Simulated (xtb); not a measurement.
**GFN2-xTB run of C3H10AsB (SMILES [BH3-][AsH+]1CCC1)**

Aim: the electronic atomisation energy of C3H10AsB at GFN2-xTB, from 5 runs. 

The calculation is run with xtb 6.7.1.

5 further runs of the same task are left out: 5 set aside as unsound or not needed.

### Step 1. Starting point

C3H10AsB: 15 atoms, total charge 0, spin state singlet. SMILES: `[BH3-][AsH+]1CCC1`. The shape comes from GFN2-xTB, which is rough for such elements, and wasn't checked as a minimum.

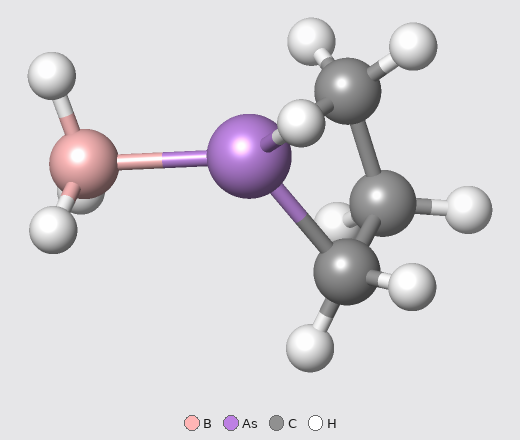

The structure, seen from a chosen angle (boron pink, arsenic purple, carbon grey, hydrogen white).

### Step 2. Energy and gradient at GFN2-xTB

Contents of .CHRG:

```
0
```

Contents of .UHF:

```
0
```

Contents of input.xyz:

```xyz
15
C3H10AsB
B     -1.44217000     1.73563000     0.97912000
As    -0.58006000    -0.13148000     0.71057000
C      1.36705000    -0.38103000     0.43552000
C      1.14813000    -0.60071000    -1.07207000
C     -0.35331000    -0.94082000    -1.08342000
H     -1.18790000     2.05017000     2.09510000
H     -0.86214000     2.36258000     0.14609000
H     -2.59923000     1.58416000     0.76123000
H     -0.92197000    -1.34060000     1.54107000
H      2.01146000     0.46795000     0.67258000
H      1.75326000    -1.26956000     0.93449000
H      1.78728000    -1.36900000    -1.51326000
H      1.32432000     0.33084000    -1.61434000
H     -0.90785000    -0.48259000    -1.90490000
H     -0.53688000    -2.01555000    -1.08780000
```

Started as:

```sh
$ xtb input.xyz --grad --json -P 1 | tee run.log
```

What it wrote:

```text
* xtb version 6.7.1
   ID    Z sym.   atoms
    1    5 B      1
    2   33 As     2
    3    6 C      3-5
    4    1 H      6-15

           -------------------------------------------------
          |                Calculation Setup                |
           -------------------------------------------------

          program call               : xtb input.xyz --grad --json -P 1
          coordinate file            : input.xyz
          omp threads                :                     1

molecular fragmentation (1/2 indicates fragments):
111111112111211
# atoms in fragment 1/2:    13     2
 fragment masses (1/2) :      129.83        2.02
CMA distance (Bohr)    :   1.354
constraining FC (au)   :  0.0500

           -------------------------------------------------
          |                 G F N 2 - x T B                 |
           -------------------------------------------------

      * Hamiltonian:
        H0-scaling (s, p, d)           1.850000    2.230000    2.230000
        zeta-weighting                 0.500000
      * Dispersion:
        s8                             2.700000
        a1                             0.520000
        a2                             5.000000
        s9                             5.000000
      * Repulsion:
        kExp                           1.500000    1.000000
        rExp                           1.000000
      * Coulomb:
        alpha                          2.000000
        third order                    shell-resolved
        anisotropic                    true
        a3                             3.000000
        a5                             4.000000
        cn-shift                       1.200000
        cn-exp                         4.000000
        max-rad                        5.000000

          ...................................................
          :                      SETUP                      :
          :.................................................:
          :  # basis functions                  36          :
          :  # atomic orbitals                  35          :
          :  # shells                           21          :
          :  # electrons                        30          :
          :  max. iterations                   250          :
          :  Hamiltonian                  GFN2-xTB          :
          :  restarted?                      false          :
          :  GBSA solvation                  false          :
          :  PC potential                    false          :
          :  electronic temp.          300.0000000     K    :
          :  accuracy                    1.0000000          :
          :  -> integral cutoff          0.2500000E+02      :
          :  -> integral neglect         0.1000000E-07      :
          :  -> SCF convergence          0.1000000E-05 Eh   :
          :  -> wf. convergence          0.1000000E-03 e    :
          :  Broyden damping             0.4000000          :
          :  net charge                          0          :
          :  unpaired electrons                  0          :
          ...................................................

 iter      E             dE          RMSdq      gap      omega  full diag
   1    -15.0111056 -0.150111E+02  0.118E+01    5.79       0.0  T
   2    -15.1871711 -0.176065E+00  0.480E+00    6.45       1.0  T
   3    -15.2137356 -0.265645E-01  0.525E+00    5.43       1.0  T
   4    -15.2467896 -0.330541E-01  0.156E+00    5.66       1.0  T
   5    -15.2543258 -0.753612E-02  0.128E+00    5.65       1.0  T
   6    -15.2548189 -0.493142E-03  0.102E+00    5.68       1.0  T
   7    -15.2564838 -0.166490E-02  0.215E-01    5.76       1.0  T
   8    -15.2564372  0.466288E-04  0.246E-01    5.76       1.0  T
   9    -15.2564903 -0.531622E-04  0.134E-01    5.77       1.0  T
  10    -15.2565204 -0.301049E-04  0.187E-02    5.78       1.4  T
  11    -15.2565221 -0.163561E-05  0.766E-03    5.78       3.4  T
  12    -15.2565222 -0.113900E-06  0.119E-03    5.78      21.7  T
  13    -15.2565222 -0.773197E-09  0.401E-04    5.78      64.4  T
  14    -15.2565222 -0.682869E-09  0.541E-05    5.78     476.9  T

   *** convergence criteria satisfied after 14 iterations ***

         #    Occupation            Energy/Eh            Energy/eV
      -------------------------------------------------------------
         1        2.0000           -0.6403294             -17.4243
       ...           ...                  ...                  ...
         9        2.0000           -0.4710665             -12.8184
        10        2.0000           -0.4512432             -12.2790
        11        2.0000           -0.4320736             -11.7573
        12        2.0000           -0.4258685             -11.5885
        13        2.0000           -0.3954551             -10.7609
        14        2.0000           -0.3910712             -10.6416
        15        2.0000           -0.3905196             -10.6266 (HOMO)
        16                         -0.1781716              -4.8483 (LUMO)
        17                         -0.1254110              -3.4126
        18                         -0.0806401              -2.1943
        19                          0.0241237               0.6564
        20                          0.0425030               1.1566
       ...                                ...                  ...
        35                          1.1250799              30.6150
      -------------------------------------------------------------
                  HL-Gap            0.2123480 Eh            5.7783 eV
             Fermi-level           -0.2843456 Eh           -7.7374 eV

 SCC (total)                   0 d,  0 h,  0 min,  0.007 sec
 SCC setup                      ...        0 min,  0.000 sec (  1.012%)
 Dispersion                     ...        0 min,  0.000 sec (  0.774%)
 classical contributions        ...        0 min,  0.000 sec (  0.295%)
 integral evaluation            ...        0 min,  0.001 sec ( 12.654%)
 iterations                     ...        0 min,  0.004 sec ( 56.728%)
 molecular gradient             ...        0 min,  0.002 sec ( 27.500%)
 printout                       ...        0 min,  0.000 sec (  0.851%)

         :::::::::::::::::::::::::::::::::::::::::::::::::::::
         ::                     SUMMARY                     ::
         :::::::::::::::::::::::::::::::::::::::::::::::::::::
         :: total energy             -15.082966000813 Eh    ::
         :: gradient norm              0.000865813433 Eh/a0 ::
         :: HOMO-LUMO gap              5.778282641100 eV    ::
         ::.................................................::
         :: SCC energy               -15.256497681117 Eh    ::
         :: -> isotropic ES            0.032205579290 Eh    ::
         :: -> anisotropic ES          0.008571347310 Eh    ::
         :: -> anisotropic XC          0.007181201845 Eh    ::
         :: -> dispersion             -0.009558952093 Eh    ::
         :: repulsion energy           0.173531680304 Eh    ::
         :: add. restraining           0.000000000000 Eh    ::
         :: total charge              -0.000000000000 e     ::
         :::::::::::::::::::::::::::::::::::::::::::::::::::::

           -------------------------------------------------
          |                Property Printout                |
           -------------------------------------------------

    * Orbital Energies and Occupations

         #    Occupation            Energy/Eh            Energy/eV
      -------------------------------------------------------------
         1        2.0000           -0.6403294             -17.4243
       ...           ...                  ...                  ...
         3        2.0000           -0.5972177             -16.2511
         4        2.0000           -0.5603963             -15.2492
         5        2.0000           -0.5284626             -14.3802
         6        2.0000           -0.5155879             -14.0299
         7        2.0000           -0.4874519             -13.2642
         8        2.0000           -0.4783682             -13.0171
         9        2.0000           -0.4710665             -12.8184
        10        2.0000           -0.4512432             -12.2790
        11        2.0000           -0.4320736             -11.7573
        12        2.0000           -0.4258685             -11.5885
        13        2.0000           -0.3954551             -10.7609
        14        2.0000           -0.3910712             -10.6416
        15        2.0000           -0.3905196             -10.6266 (HOMO)
        16                         -0.1781716              -4.8483 (LUMO)
        17                         -0.1254110              -3.4126
        18                         -0.0806401              -2.1943
        19                          0.0241237               0.6564
        20                          0.0425030               1.1566
        21                          0.0631359               1.7180
        22                          0.0954334               2.5969
        23                          0.0963812               2.6227
        24                          0.1497105               4.0738
        25                          0.1630720               4.4374
        26                          0.2359473               6.4205
       ...                                ...                  ...
        35                          1.1250799              30.6150
      -------------------------------------------------------------
                  HL-Gap            0.2123480 Eh            5.7783 eV
             Fermi-level           -0.2843456 Eh           -7.7374 eV

     #   Z          covCN         q      C6AA      α(0)
     1   5 B        3.734     0.154    19.994     7.222
     2  33 As       4.221     0.086   211.714    26.663
     3   6 C        3.767    -0.080    22.067     6.695
     4   6 C        4.270    -0.048    21.352     6.562
     5   6 C        3.767    -0.080    22.070     6.696
     6   1 H        0.933    -0.088     5.172     3.556
     7   1 H        0.930    -0.086     5.080     3.524
     8   1 H        0.933    -0.088     5.166     3.554
     9   1 H        0.971    -0.001     3.073     2.739
    10   1 H        0.924     0.039     2.460     2.453
    11   1 H        0.925     0.046     2.373     2.409
    12   1 H        0.924     0.027     2.636     2.539
    13   1 H        0.924     0.036     2.503     2.474
    14   1 H        0.924     0.039     2.458     2.452
    15   1 H        0.925     0.046     2.375     2.410

 Mol. C6AA /au·bohr⁶  :       2580.426593
 Mol. C8AA /au·bohr⁸  :      85460.617987
 Mol. α(0) /au        :         81.948910

Wiberg/Mayer (AO) data.
largest (>0.10) Wiberg bond orders for each atom

 ---------------------------------------------------------------------------
     #   Z sym  total        # sym  WBO       # sym  WBO       # sym  WBO
 ---------------------------------------------------------------------------
     1   5 B    3.516 --     6 H    0.893     8 H    0.892     7 H    0.871
                             2 As   0.702
     2  33 As   4.019 --     5 C    0.991     3 C    0.990     9 H    0.897
                             1 B    0.702     7 H    0.110
     3   6 C    3.992 --     4 C    1.006     2 As   0.990    11 H    0.957
                            10 H    0.955
     4   6 C    3.997 --     3 C    1.006     5 C    1.006    12 H    0.979
                            13 H    0.976
     5   6 C    3.992 --     4 C    1.006     2 As   0.991    15 H    0.957
                            14 H    0.955
     6   1 H    0.992 --     1 B    0.893
     7   1 H    0.993 --     1 B    0.871     2 As   0.110
     8   1 H    0.992 --     1 B    0.892
     9   1 H    1.000 --     2 As   0.897
    10   1 H    0.998 --     3 C    0.955
    11   1 H    0.998 --     3 C    0.957
    12   1 H    0.999 --     4 C    0.979
    13   1 H    0.999 --     4 C    0.976
    14   1 H    0.998 --     5 C    0.955
    15   1 H    0.998 --     5 C    0.957
 ---------------------------------------------------------------------------

Topologies differ in total number of bonds
Writing topology from bond orders to xtbtopo.mol

molecular dipole:
                 x           y           z       tot (Debye)
 q only:        0.368      -0.577      -0.198
   full:        0.874      -1.361      -0.476       4.284
molecular quadrupole (traceless):
                xx          xy          yy          xz          yz          zz
 q only:        0.093       1.997      -1.029       1.123      -1.226       0.936
  q+dip:       -0.755       4.218      -0.517       2.662      -3.452       1.272
   full:       -0.150       4.863      -1.904       2.674      -3.361       2.054

           -------------------------------------------------
          | TOTAL ENERGY              -15.082966000813 Eh   |
          | GRADIENT NORM               0.000865813433 Eh/α |
          | HOMO-LUMO GAP               5.778282641100 eV   |
           -------------------------------------------------

------------------------------------------------------------------------
------------------------------------------------------------------------
 total:
 * wall-time:     0 d,  0 h,  0 min,  0.015 sec
 *  cpu-time:     0 d,  0 h,  0 min,  0.015 sec
 * ratio c/w:     1.000 speedup
 SCF:
 * wall-time:     0 d,  0 h,  0 min,  0.007 sec
 *  cpu-time:     0 d,  0 h,  0 min,  0.007 sec
 * ratio c/w:     1.000 speedup
```

Standard error:

```text
normal termination of xtb
```

Wall time 0.034 s (1 thread of AMD EPYC 9R45 (Zen 5), shared host).

### Step 3. The As atom: a single-point energy at GFN2-xTB

Contents of detailed.inp:

```
$chrg 0
$spin 3
$end
```

Contents of in.coord:

```
$coord angs
     0.0000000     0.0000000     0.0000000  As
$end
```

Run the same way, it converges to -2.23580 Eh (log not shown).

### Step 4. The B atom: the energy at GFN2-xTB

Contents of input.xyz:

```xyz
1
start
B      0.00000000     0.00000000     0.00000000
```

Run the same way, it converges to -0.95244 Eh (log not shown).

### Step 5. The C atom: the energy at GFN2-xTB

.CHRG is that of step 2.

Contents of .UHF:

```
2
```

Contents of mol.coord:

```
$coord
      0.000000000000      0.000000000000      0.000000000000  c
$end
```

Run the same way, it converges to -1.79330 Eh (log not shown).

### Step 6. The H atom: a single-point energy at GFN2-xTB

.CHRG is that of step 5.

Contents of .UHF:

```
1
```

Contents of coord:

```
$coord angs
     0.0000000     0.0000000     0.0000000  H
$end
```

Run the same way, it converges to -0.39348 Eh (log not shown).

### Step 7. Summary of results

Level: GFN2-xTB.

```
                                quantity          value
                  molecule: total energy   -15.08297 Eh
                 molecule: dipole moment         4.28 D
                   molecule: HOMO energy      -10.63 eV
                   molecule: LUMO energy       -4.85 eV
                 molecule: HOMO–LUMO gap        5.78 eV
             molecule: dispersion energy  -25.10 kJ/mol
      molecule: largest force on an atom     0.019 eV/Å
molecule: mean polarisability (D4 model)     81.9 bohr³
                   As atom: total energy    -2.23580 Eh
                  As atom: dipole moment         0.00 D
    As atom: HOMO energy (partly filled)       -8.09 eV
                    As atom: LUMO energy        1.32 eV
 As atom: mean polarisability (D4 model)     31.0 bohr³
                    B atom: total energy    -0.95244 Eh
                   B atom: dipole moment         0.00 D
     B atom: HOMO energy (partly filled)       -7.42 eV
                     B atom: LUMO energy       -7.42 eV
  B atom: mean polarisability (D4 model)     22.1 bohr³
                    C atom: total energy    -1.79330 Eh
                   C atom: dipole moment         0.00 D
     C atom: HOMO energy (partly filled)      -12.88 eV
                     C atom: LUMO energy      -12.88 eV
  C atom: mean polarisability (D4 model)     12.3 bohr³
                    H atom: total energy    -0.39348 Eh
                   H atom: dipole moment         0.00 D
     H atom: HOMO energy (partly filled)      -10.71 eV
           electronic atomisation energy      70.206 eV
```

**Reading.** The method runs without spin polarisation, so open shells lack the exchange term that lowers high spin: such energies come out too high. Taking the molecule apart into free atoms costs 70.21 eV (6774 kJ/mol), before zero-point energy and without spin-orbit coupling. Tight-binding and semi-empirical models aren't fitted to free atoms, so this value can be far from the true one. Mulliken charges (molecule) run from -0.09 on H6 to +0.15 on B1.
